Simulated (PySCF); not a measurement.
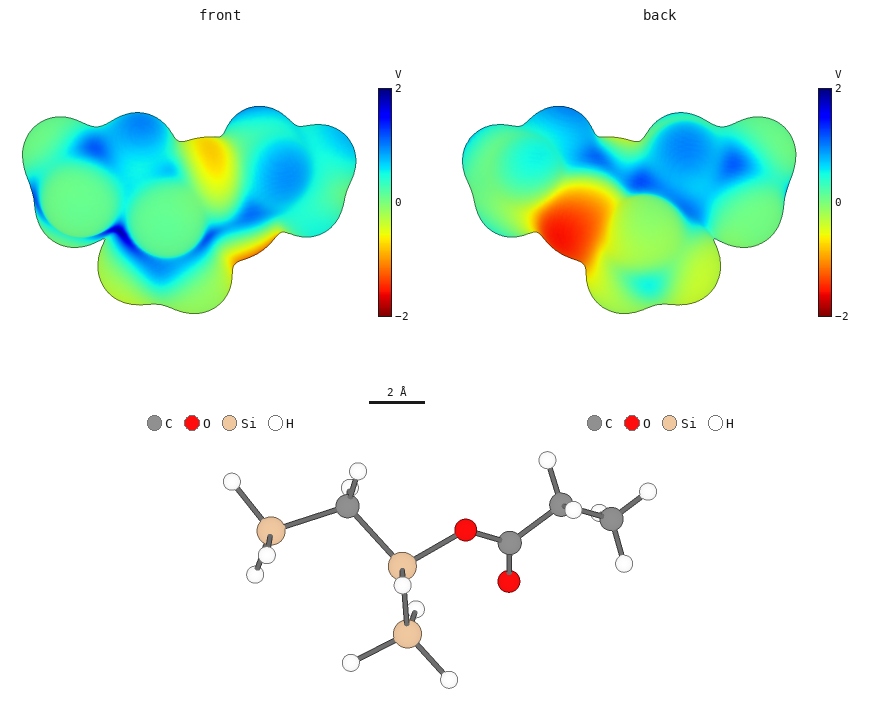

Figure. C₄H₁₄O₂Si₃. The electrostatic potential painted on the density surface at 0.002 e/bohr³, seen from the front and from behind; the colour scale runs from red (negative) to blue (positive). The bare structure is drawn below in the same view.

Geometry: GFN2-xTB.

Theory: PBE0/pcSseg-1, SCF density, gas phase, non-relativistic in PySCF 2.14.0.

```xyz
23

C    -4.0606    0.0376    0.1552
C    -2.7847   -0.1613    0.9600
C    -1.5499    0.2588    0.1955
O    -1.5754    0.7300   -0.9167
O    -0.4420    0.0599    0.8665
Si    1.0993    0.4665    0.2816
Si    0.8526    1.2317   -1.8779
C     2.0806   -1.1379    0.5492
Si    3.9502   -0.9019    0.3488
H    -4.9274   -0.2491    0.7450
H    -4.1610    1.0792   -0.1380
H    -4.0342   -0.5646   -0.7493
H    -2.8094    0.4226    1.8836
H    -2.6568   -1.2083    1.2452
H     1.4642    1.4146    1.3466
H     0.1325    2.4985   -1.9819
H     2.2100    1.5074   -2.3984
H     0.2874    0.2413   -2.7953
H     1.8734   -1.5337    1.5442
H     1.7454   -1.9008   -0.1555
H     4.6347   -2.1703    0.6233
H     4.2438   -0.4697   -1.0175
H     4.4225    0.1080    1.2960
```

Which sites attract a positive test charge, and which a negative one?

Answer. A positive charge is drawn to the negative regions and a negative charge to the positive ones. The most negative region (about −1.5 V) lies over O4, the most positive (about +1.6 V) over Si6 and Si9. O4 is a likely acceptor of a hydrogen bond.

Cost: the PBE0/pcSseg-1 NMR shielding run behind this (23 atoms in its input) took 1.7 min of wall time on one thread of Arm Neoverse V1, with a peak memory of 1.1 GiB. The host was shared with other jobs, which can slow a run.
